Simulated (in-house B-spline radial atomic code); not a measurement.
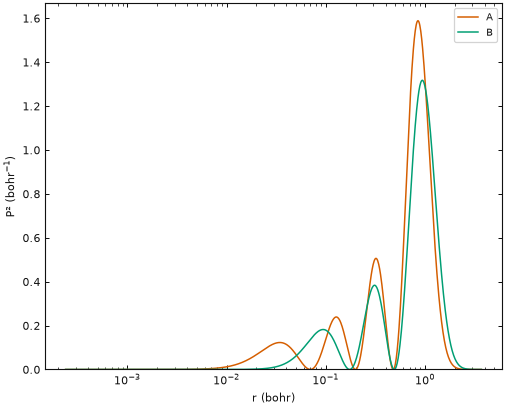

The Po¹⁰⁺ ion; electrons: [Xe] 4f14 5d6 (open shells shared over both j by 2j + 1). Method: Dirac-Coulomb AM05, spherical fractional occupations, Fermi nucleus, basis-set limit; computed with an in-house B-spline radial code.

```
Z = 84
electrons = 74.0
configuration = [Xe] 4f14 5d6
hamiltonian = dirac
method = am05
spin_polarised = False
nucleus = fermi
rms_radius = 5.5628
mass_number = 209
atomic_mass = 208.982430361
speed_of_light = 137.035999084
```

The plot shows the radial probability densities P² (large components) of 5d3/2 and 5p3/2.

Which curve belongs to which orbital?

A is 5p3/2; B is 5d3/2. 5p3/2: outer maximum at 0.849 bohr, ⟨r⟩ = 0.910 bohr, 3 nodes, eigenvalue −251.0 eV; 5d3/2: outer maximum at 0.940 bohr, ⟨r⟩ = 1.03 bohr, 2 nodes, eigenvalue −182.3 eV.

Run time: the run behind this needed 1.8 s of wall time on one thread (processor not recorded).
